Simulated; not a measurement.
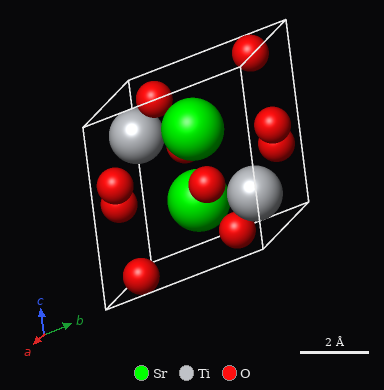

The figure gives a spheres-only picture of the atoms, viewed slightly off an axis. One simulation cell is framed, with atoms on its boundary repeated.

```
CELL_PARAMETERS angstrom
0.00000 5.30763 0.00000
5.30763 0.00000 0.00000
2.65382 2.65382 -5.75882
ATOMIC_POSITIONS crystal
Sr 0.87500 0.62500 0.75000
Sr 0.12500 0.37500 0.25000
Ti 0.37500 0.12500 0.75000
Ti 0.62500 0.87500 0.25000
O 0.21999 0.36066 0.58272
O 0.86066 0.19729 0.08272
O 0.69729 0.05662 0.58272
O 0.55662 0.71999 0.08272
O 0.78001 0.63934 0.41728
O 0.13934 0.80271 0.91728
O 0.30271 0.94338 0.41728
O 0.44338 0.28001 0.91728
```

All computed values are from DFT, PAW plane waves, r2SCAN. Settings: wavefunction cutoff 500 eV, a 6×6×6 grid in reciprocal space, Methfessel-Paxton smearing of 0.014 eV, no spin polarisation.

Question: Predict the Bader charges.

Answer: Sr +1.65 e; Ti +2.23 e; O -0.97 e.

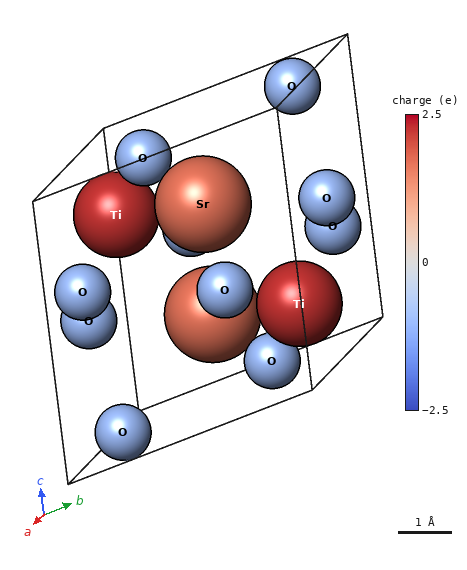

The atoms coloured by those charges.

About the cell: it is a generated cell, made by putting these elements into a known structure type (the compound may or may not exist in this form), and it is unrelaxed. A calculation with the program used it as input.

At this level of theory the cell isn't at rest (compressed, at 8 GPa and force components up to 0.7 eV/Å), so its distances can differ from those at equilibrium, the more so the softer the solid.

The run behind this (12 atoms in its input) took 4.8 min of wall time on one thread of Arm Neoverse N1, with a peak memory of 1 GiB. The command was `dft run input.yaml --threads 1 --pin off --max-ram 2560MiB --backend cpu --events-out ev --progress --plain --runs-dir out`. The host was shared, so the time is rough. The program was a development build.
